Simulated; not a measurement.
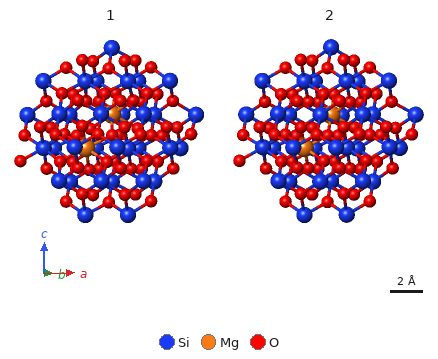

Two geometries of a defect cell of composition Si22Mg2O48, drawn at one scale. One is the start of a relaxation, the other its converged end. The picture is a ball-and-stick view of the atoms within 5.8 Å of the atom that moves most (axes of the cell of the calculation, reduced to other axes (origin shifted)), seen from a free direction. Lengths and directions refer to the drawn axes.

Method: DFT, PBEsol, PAW, plane waves. Set-up: plane-wave cutoff 420 eV; k-point mesh 1 × 1 × 1; mesh shifted by (0.25, 0.25, 0.25); no spin polarisation; atoms relaxed in a fixed cell; force threshold 0.03 eV/Å; at most 80 steps.

Question: Which one is relaxed?

Answer: Structure 1 is the relaxed one. The atom that moves furthest is an O atom (0.22 Å along +a). By element the largest moves are O 0.22 Å, Si 0.09 Å, Mg 0.06 Å. The cell stays as it was. Among the contacts that change: Mg–O 1.731 → 1.936 Å, Mg–O 1.757 → 1.929 Å, Mg–O 1.754 → 1.911 Å, Mg–O 1.777 → 1.932 Å. Among the angles between lasting bonds that change: Si–O–Mg 128.4° → 143.4°, Mg–O–Mg 130.7° → 119.2°, Si–O–Si 129.0° → 140.2°. The energy falls by 4.668 eV per cell of the calculation in 6 geometry steps. Largest force component: 4.3 eV/Å at the start, 0.0063 eV/Å at the end.

Limits of the set-up: the periodic images lie only 8.0 Å apart, so the values are limited by the cell's size.

Time and hardware: the PBEsol relaxation behind this (72 atoms in its input) took 42 s of wall time on 7 threads of Arm Neoverse V2. Command: `dft run in.yaml --threads 7 --pin off --max-ram 13300MiB --runs-dir r --events-out ev --progress --plain`. The host was shared with other jobs. The program was a development build.
